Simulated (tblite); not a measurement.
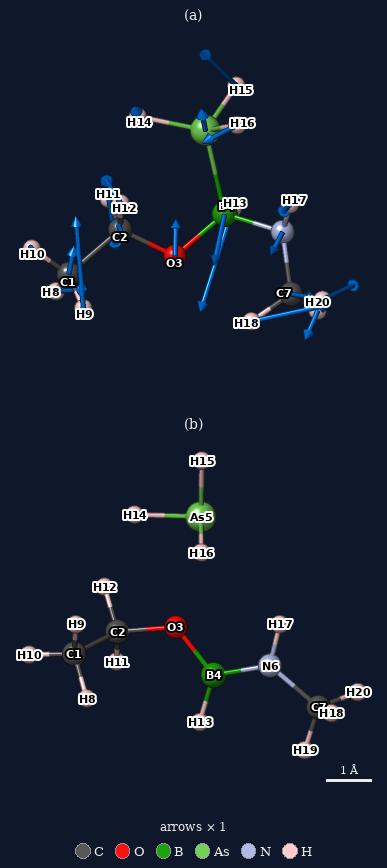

The structure of C$_{3}$H$_{13}$AsBNO before (top) and after (bottom) a relaxation, at one scale. The blue arrows give the displacements, at their true length.

The picture is a ball-and-stick view, seen face on.

These are results of GFN2-xTB geometry optimisation, gas phase in tblite 0.8.0, not measurements. 

Q: What changed between the two?

A: The energy falls by 3.454 eV in 205 geometry steps. H13 moves most after the best rigid fit: 2.60 Å. Largest moves by element: H 2.60 Å, B 1.20 Å, O 0.87 Å, C 0.79 Å, As 0.66 Å, N 0.63 Å. Near-neighbour distances that change, for instance: B4–As5 2.037 → 3.718 Å, As5–N6 2.861 → 3.719 Å, C2–As5 2.962 → 3.558 Å, O3–As5 2.945 → 2.760 Å. Bonds break: B4–As5 (2.04 → 3.72 Å). Among the angles between lasting bonds that change: H14–As5–H16 112.5° → 89.7°, H14–As5–H15 109.7° → 88.1°, H15–As5–H16 108.2° → 88.5°. Among other motions, groups turn about C2–O3 by about 90°. Cost: 1.2 s on 1 thread of Arm Neoverse V2, on a shared host.
